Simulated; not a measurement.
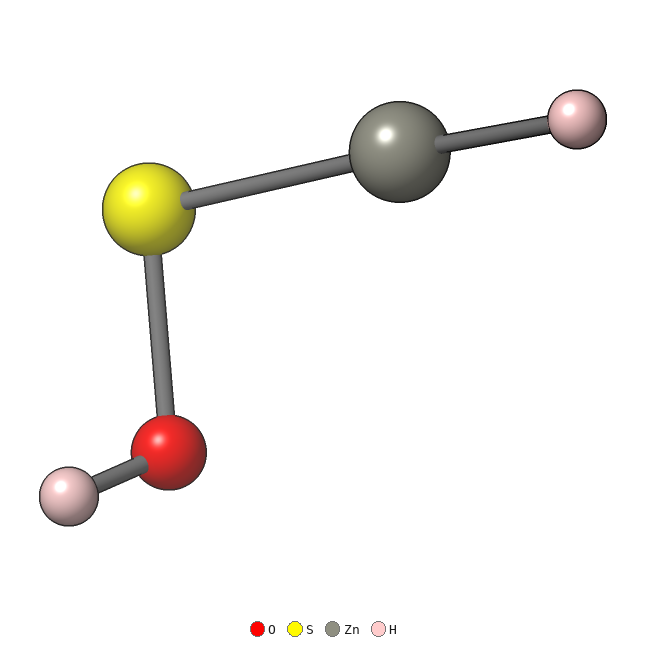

Computed geometry: PBE0-D4/def2-TZVP optimisation. No frequency run is at hand to confirm it as a minimum. Method: RKS PBE0-D4/def2-TZVPP.

What does the calculation give?

The species is H₂OSZn (`O[S][ZnH]`).
- HOMO energy (Kohn–Sham orbital): −6.84 eV
- LUMO energy (Kohn–Sham orbital): −1.51 eV
- HOMO–LUMO gap: 5.33 eV

Cost: the PBE0-D4/def2-TZVPP run behind this (5 atoms in its input) took 2.9 s of wall time on 2 threads of Arm Neoverse V1. The host was shared with other jobs. The program was a development build.
